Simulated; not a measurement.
## Geometry relaxation of CH7ClOSi (part 2 of 2)

Continued. System: CH7ClOSi. Method: RKS PBE0-D4/def2-TZVP. The geometry is a transition state displaced along its imaginary mode. The reaction was set up to form Si1–Cl7 and O2–H6 and to break Si1–O2 and H6–Cl7 (atoms counted from 1 in the order of the input); sticks are drawn by distance alone.

Geometry of the input (Å):
```
Si -0.3860  0.4073  -0.6709
O  1.2521  0.7430  0.6534
H  -0.7552  -0.3698  -1.9225
H  -1.3872  1.4251  -0.2665
C  -0.6993  -1.0107  0.5737
H  1.9162  1.1521  0.0731
Cl 0.8885  1.6805  -1.8614
H  1.6183  -0.0676  1.0133
H  -0.7218  -0.7114  1.6263
H  -0.0269  -1.8689  0.4673
H  -1.6987  -1.3792  0.3142
```

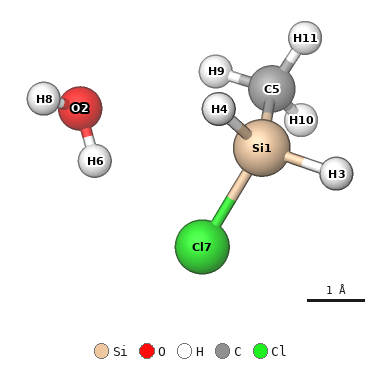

**Figure 1.** The geometry at step 62 of the log (ball-and-stick view, seen at a tilt; atoms are numbered from 1 in the order of the input).

## Log, continued
```
relax step  50: F+E_penalty+E_count = -23591.32552298 eV  Δ(F+E_penalty+E_count) = +9.058e-3 eV  max|allowed force component| = 8.980e-1 eV/Å  Δτ_max = 0.1520 Å  (29 SCF iters, rejected (line search))
relax step  51: F+E_penalty+E_count = -23591.33572371 eV  Δ(F+E_penalty+E_count) = -1.143e-3 eV  max|allowed force component| = 2.295e-2 eV/Å  Δτ_max = 0.0760 Å  (30 SCF iters, accepted)
relax step  52: F+E_penalty+E_count = -23591.33530001 eV  Δ(F+E_penalty+E_count) = +4.237e-4 eV  max|allowed force component| = 2.892e-1 eV/Å  Δτ_max = 0.0823 Å  (30 SCF iters, rejected (line search))
relax step  53: F+E_penalty+E_count = -23591.33618205 eV  Δ(F+E_penalty+E_count) = -4.583e-4 eV  max|allowed force component| = 9.119e-3 eV/Å  Δτ_max = 0.0412 Å  (29 SCF iters, accepted)
relax step  54: F+E_penalty+E_count = -23591.33649488 eV  Δ(F+E_penalty+E_count) = -3.128e-4 eV  max|allowed force component| = 6.977e-2 eV/Å  Δτ_max = 0.0411 Å  (30 SCF iters, accepted)
relax step  55: F+E_penalty+E_count = -23591.33663825 eV  Δ(F+E_penalty+E_count) = -1.434e-4 eV  max|allowed force component| = 1.602e-1 eV/Å  Δτ_max = 0.0546 Å  (29 SCF iters, accepted)
relax step  56: F+E_penalty+E_count = -23591.33697153 eV  Δ(F+E_penalty+E_count) = -3.333e-4 eV  max|allowed force component| = 7.693e-2 eV/Å  Δτ_max = 0.0195 Å  (30 SCF iters, accepted)
relax step  57: F+E_penalty+E_count = -23591.33713996 eV  Δ(F+E_penalty+E_count) = -1.684e-4 eV  max|allowed force component| = 7.309e-2 eV/Å  Δτ_max = 0.0363 Å  (30 SCF iters, accepted)
relax step  58: F+E_penalty+E_count = -23591.33744449 eV  Δ(F+E_penalty+E_count) = -3.045e-4 eV  max|allowed force component| = 1.033e-1 eV/Å  Δτ_max = 0.0249 Å  (30 SCF iters, accepted)
relax step  59: F+E_penalty+E_count = -23591.33773495 eV  Δ(F+E_penalty+E_count) = -2.905e-4 eV  max|allowed force component| = 6.077e-2 eV/Å  Δτ_max = 0.0378 Å  (31 SCF iters, accepted)
relax step  60: F+E_penalty+E_count = -23591.33787131 eV  Δ(F+E_penalty+E_count) = -1.364e-4 eV  max|allowed force component| = 8.946e-2 eV/Å  Δτ_max = 0.0464 Å  (30 SCF iters, accepted)
relax step  61: F+E_penalty+E_count = -23591.33795920 eV  Δ(F+E_penalty+E_count) = -8.790e-5 eV  max|allowed force component| = 6.831e-2 eV/Å  Δτ_max = 0.0052 Å  (32 SCF iters, accepted)
relax step  62: F+E_penalty+E_count = -23591.33809486 eV  Δ(F+E_penalty+E_count) = -1.357e-4 eV  max|allowed force component| = 1.195e-2 eV/Å  Δτ_max = 0.0209 Å  (31 SCF iters, accepted)
relax step  63: F+E_penalty+E_count = -23591.33812108 eV  Δ(F+E_penalty+E_count) = -2.622e-5 eV  max|allowed force component| = 3.470e-3 eV/Å  Δτ_max = 0.0165 Å  (31 SCF iters, accepted)
the calculation of the forces begins
reference -23591.16389202 eV, -866.9592823667 hartree; 26, 26 occupied and 152, 152 virtual orbitals, 1175 factors
relax step  64: F+E_penalty+E_count = -23591.33812485 eV  Δ(F+E_penalty+E_count) = -3.773e-6 eV  max|allowed force component| = 4.731e-3 eV/Å  Δτ_max = 0.0083 Å  (32 SCF iters, accepted)
1175 factors; their error is unknown
mean field evaluation 480: about -23591.1639 eV, gradient 4.4e-3 eV
mean field -23591.16385997 eV, -866.9592811889 hartree, gradient 1.6e-5 eV, S^2 0.000000; 1 other end points of the search recorded, 0 dependent functions left out
the calculation of the forces begins
reference -23591.16389202 eV, -866.9592823667 hartree; 26, 26 occupied and 152, 152 virtual orbitals, 1175 factors
Total energy: -23591.33815690 eV, -866.9656864829 hartree
Atom 0 at    -0.777876     0.279524    -0.943643 Å, force    -0.000679    -0.001804    -0.000153 eV/Å
Atom 1 at     1.737001     0.753212     1.436534 Å, force    -0.001492    -0.001599     0.004731 eV/Å
Atom 2 at    -1.738402     0.119625    -2.063019 Å, force     0.000661     0.000103     0.000549 eV/Å
Atom 3 at    -1.072234     1.537690    -0.218153 Å, force     0.000063     0.000405     0.000177 eV/Å
Atom 4 at    -0.745339    -1.196335     0.173441 Å, force    -0.000275     0.001048    -0.000993 eV/Å
Atom 5 at     1.978330     0.788007     0.504897 Å, force     0.000917     0.002565    -0.001777 eV/Å
Atom 6 at     1.081746     0.532834    -1.839886 Å, force    -0.000097     0.000061     0.000127 eV/Å
Atom 7 at     1.770838     1.663371     1.738673 Å, force     0.000541    -0.000995    -0.003022 eV/Å
Atom 8 at    -0.026067    -1.032079     0.978087 Å, force    -0.000171    -0.000400     0.000103 eV/Å
Atom 9 at    -0.471691    -2.097905    -0.378213 Å, force     0.000121     0.000460    -0.000048 eV/Å
Atom 10 at    -1.736207    -1.347746     0.611382 Å, force     0.000411     0.000157     0.000306 eV/Å
Dipole moment:    -0.196961     0.135593     0.058583 e Å
```

## Trajectory as extended XYZ (Å, eV, eV/Å), 10 of the 64 frames kept, from step=1 to step=64
```
11
Properties=species:S:1:pos:R:3:forces:R:3 step=1 energy=-23590.32492
Si   -0.3860    0.4073   -0.6709   -0.7984  -0.7594  -0.1407
O     1.2521    0.7430    0.6534    0.3169   0.3973  -0.0840
H    -0.7552   -0.3698   -1.9225   -0.0834   0.2472   0.3278
H    -1.3872    1.4251   -0.2665    0.0893   0.0019  -0.0201
C    -0.6993   -1.0107    0.5737    0.0603  -0.0004  -0.1499
H     1.9162    1.1521    0.0731   -0.0677   0.0432   0.1520
Cl    0.8885    1.6805   -1.8614    0.3678   0.1269  -0.0986
H     1.6183   -0.0676    1.0133    0.0022  -0.1771   0.1382
H    -0.7218   -0.7114    1.6263    0.0632   0.0777  -0.0700
H    -0.0269   -1.8689    0.4673    0.0290   0.0227  -0.0335
H    -1.6987   -1.3792    0.3142    0.0207   0.0200  -0.0212
11
Properties=species:S:1:pos:R:3:forces:R:3 step=8 energy=-23591.22279
Si   -0.7715    0.2902   -0.9557   -0.4654  -0.1652   0.0543
O     1.5063    1.1445    1.3354   -0.1105   0.0051   0.3018
H    -1.6908   -0.1092   -2.0476    0.0288   0.1234  -0.1328
H    -1.2089    1.5637   -0.3487    0.0691   0.1272  -0.0943
C    -0.7076   -1.0844    0.2955    0.4108  -0.0634  -0.1900
H     1.8071    1.3635    0.4526    0.1004  -0.0205  -0.1873
Cl    1.0772    0.5873   -1.8732   -0.1444  -0.0350   0.1306
H     1.9524    0.3258    1.5645    0.0569   0.0460  -0.0647
H    -0.3580   -0.6692    1.2417    0.0692  -0.1746   0.0073
H     0.0377   -1.7790   -0.1169   -0.0972  -0.1049   0.3592
H    -1.6439   -1.6329    0.4526    0.0822   0.2619  -0.1841
11
Properties=species:S:1:pos:R:3:forces:R:3 step=15 energy=-23591.31844
Si   -0.8739    0.2405   -1.0482    0.0103  -0.0167   0.0173
O     1.6279    1.0587    1.5164   -0.2793   0.1591  -0.0350
H    -1.6650   -0.1834   -2.2274   -0.0122  -0.0043  -0.0138
H    -1.4326    1.4920   -0.4876   -0.0153   0.0123  -0.0076
C    -0.7217   -1.0895    0.2309   -0.0096   0.0103  -0.0290
H     1.7015    1.2303    0.5728   -0.0115   0.0175  -0.0713
Cl    1.0133    0.7170   -1.7789    0.0108   0.0148  -0.0153
H     2.4328    0.6005    1.7409    0.3069  -0.1733   0.1240
H    -0.1572   -0.7063    1.0818    0.0402   0.0137   0.0372
H    -0.2111   -1.9655   -0.1715    0.0090  -0.0246  -0.0217
H    -1.7138   -1.3941    0.5710   -0.0493  -0.0088   0.0153
11
Properties=species:S:1:pos:R:3:forces:R:3 step=22 energy=-23591.32093 accepted=F
Si   -0.9000    0.2404   -1.0632    0.0058  -0.0128   0.0203
O     1.6277    0.9528    1.5094    0.5665  -0.0372   0.1006
H    -1.6843   -0.1932   -2.2449    0.0031   0.0020  -0.0057
H    -1.4804    1.4853   -0.5081   -0.0029   0.0029  -0.0008
C    -0.7344   -1.0919    0.2122   -0.0128   0.0049   0.0022
H     1.7895    1.1162    0.5718   -0.0654  -0.0296   0.0788
Cl    0.9840    0.7439   -1.7867   -0.0019   0.0062  -0.0157
H     2.5111    0.8257    1.8896   -0.4988   0.0670  -0.1672
H    -0.1117   -0.7342    1.0355    0.0091  -0.0045  -0.0086
H    -0.2802   -1.9872   -0.2172    0.0020   0.0001   0.0014
H    -1.7212   -1.3576    0.6018   -0.0047   0.0011  -0.0053
11
Properties=species:S:1:pos:R:3:forces:R:3 step=29 energy=-23591.32546
Si   -0.9037    0.2433   -1.0623   -0.0029  -0.0006  -0.0057
O     1.6466    0.9325    1.5131    0.0358  -0.0040   0.0086
H    -1.6864   -0.1861   -2.2468   -0.0009   0.0017  -0.0001
H    -1.4854    1.4861   -0.5034    0.0016  -0.0019   0.0009
C    -0.7395   -1.0950    0.2061    0.0012   0.0015   0.0021
H     1.8017    1.0392    0.5684   -0.0031   0.0000   0.0021
Cl    0.9791    0.7501   -1.7872    0.0018   0.0002   0.0003
H     2.5184    0.9247    1.9147   -0.0334   0.0039  -0.0111
H    -0.1085   -0.7488    1.0280    0.0003  -0.0024   0.0029
H    -0.2955   -1.9923   -0.2299   -0.0010   0.0013  -0.0014
H    -1.7268   -1.3536    0.5994    0.0005   0.0003   0.0014
11
Properties=species:S:1:pos:R:3:forces:R:3 step=36 energy=-23591.32759
Si   -0.8979    0.2511   -1.0516    0.0009   0.0089   0.0000
O     1.6731    0.8188    1.4935    0.0051  -0.0017   0.0001
H    -1.7020   -0.1494   -2.2319   -0.0023  -0.0002   0.0004
H    -1.4508    1.4975   -0.4720    0.0006  -0.0001   0.0005
C    -0.7452   -1.1058    0.1979   -0.0014  -0.0088  -0.0015
H     1.8431    0.9481    0.5544   -0.0007  -0.0034  -0.0033
Cl    0.9842    0.7332   -1.7953    0.0024  -0.0011   0.0010
H     2.4529    1.1494    1.9438   -0.0050   0.0062   0.0010
H    -0.1018   -0.7862    1.0205    0.0025   0.0018   0.0039
H    -0.3217   -2.0045   -0.2550   -0.0025  -0.0012  -0.0001
H    -1.7339   -1.3521    0.5957    0.0004  -0.0004  -0.0019
11
Properties=species:S:1:pos:R:3:forces:R:3 step=43 energy=-23591.32887 accepted=F
Si   -0.8812    0.2618   -1.0304    0.0052   0.0134  -0.0123
O     1.7602    0.6975    1.4741    0.3147   0.4251   0.1953
H    -1.7187   -0.0937   -2.2021   -0.0036   0.0008   0.0032
H    -1.3885    1.5133   -0.4199    0.0047  -0.0021   0.0027
C    -0.7511   -1.1221    0.1919    0.0108  -0.0091  -0.0018
H     1.9101    0.8572    0.5346   -0.0159  -0.0248   0.0620
Cl    0.9974    0.7062   -1.8079   -0.0101  -0.0085   0.0200
H     2.2639    1.3889    1.9325   -0.3055  -0.4016  -0.2662
H    -0.0990   -0.8327    1.0186    0.0038   0.0030   0.0003
H    -0.3494   -2.0212   -0.2800   -0.0027   0.0019   0.0011
H    -1.7436   -1.3550    0.5886   -0.0015   0.0019  -0.0044
11
Properties=species:S:1:pos:R:3:forces:R:3 step=50 energy=-23591.32552 accepted=F
Si   -0.8394    0.2739   -0.9944   -0.0254  -0.0355  -0.0690
O     1.8042    0.6743    1.4646    0.1860   0.8980   0.3413
H    -1.7399   -0.0033   -2.1422    0.0128   0.0200   0.0173
H    -1.2545    1.5356   -0.3349    0.0130  -0.0192   0.0098
C    -0.7454   -1.1524    0.1824    0.0283   0.0450   0.0217
H     1.9426    0.7986    0.5184    0.0041  -0.0236   0.0269
Cl    1.0316    0.6335   -1.8307   -0.0105  -0.0002   0.0298
H     1.9933    1.5501    1.8599   -0.1926  -0.8727  -0.3838
H    -0.0566   -0.9069    0.9941   -0.0186  -0.0234   0.0141
H    -0.3983   -2.0585   -0.3187   -0.0132   0.0186  -0.0126
H    -1.7375   -1.3447    0.6017    0.0161  -0.0069   0.0044
11
Properties=species:S:1:pos:R:3:forces:R:3 step=57 energy=-23591.33714
Si   -0.8185    0.2770   -0.9736    0.0147   0.0223   0.0216
O     1.7650    0.7136    1.4515    0.0216  -0.0037  -0.0731
H    -1.7369    0.0463   -2.1155    0.0032  -0.0005  -0.0006
H    -1.1909    1.5360   -0.2852   -0.0046  -0.0072  -0.0026
C    -0.7459   -1.1679    0.1811    0.0008  -0.0094  -0.0020
H     1.9770    0.7685    0.5121   -0.0269  -0.0057   0.0696
Cl    1.0541    0.6045   -1.8180   -0.0016  -0.0091  -0.0149
H     1.9069    1.5990    1.7922   -0.0010   0.0122   0.0078
H    -0.0519   -0.9548    0.9968   -0.0029   0.0045  -0.0057
H    -0.4198   -2.0690   -0.3422   -0.0033  -0.0016   0.0010
H    -1.7389   -1.3530    0.6008    0.0001  -0.0018  -0.0011
11
Properties=species:S:1:pos:R:3:forces:R:3 step=64 energy=-23591.33812
Si   -0.7779    0.2795   -0.9436   -0.0007  -0.0018  -0.0002
O     1.7370    0.7532    1.4365   -0.0015  -0.0016   0.0047
H    -1.7384    0.1196   -2.0630    0.0007   0.0001   0.0005
H    -1.0722    1.5377   -0.2182    0.0001   0.0004   0.0002
C    -0.7453   -1.1963    0.1734   -0.0003   0.0010  -0.0010
H     1.9783    0.7880    0.5049    0.0009   0.0026  -0.0018
Cl    1.0817    0.5328   -1.8399   -0.0001   0.0001   0.0001
H     1.7708    1.6634    1.7387    0.0005  -0.0010  -0.0030
H    -0.0261   -1.0321    0.9781   -0.0002  -0.0004   0.0001
H    -0.4717   -2.0979   -0.3782    0.0001   0.0005   0.0000
H    -1.7362   -1.3477    0.6114    0.0004   0.0002   0.0003
```

## Results in brief

| quantity | value |
| --- | --- |
| outcome | converged |
| total energy | −23591.3382 eV |
| mean-field energy | −23591.1639 eV |
| dispersion energy | −0.1743 eV |
| SCF solution under orbital rotations | stable |
| largest force (length of the vector) at the end | 0.005 eV/Å |
| dipole moment | 1.18 D |
| hardware | 4 threads of Arm Neoverse V1, 23 GiB of memory available, shared host |
| wall time | 2.9 min (CPU time 11 min) |
| peak memory | 0.44 GiB |
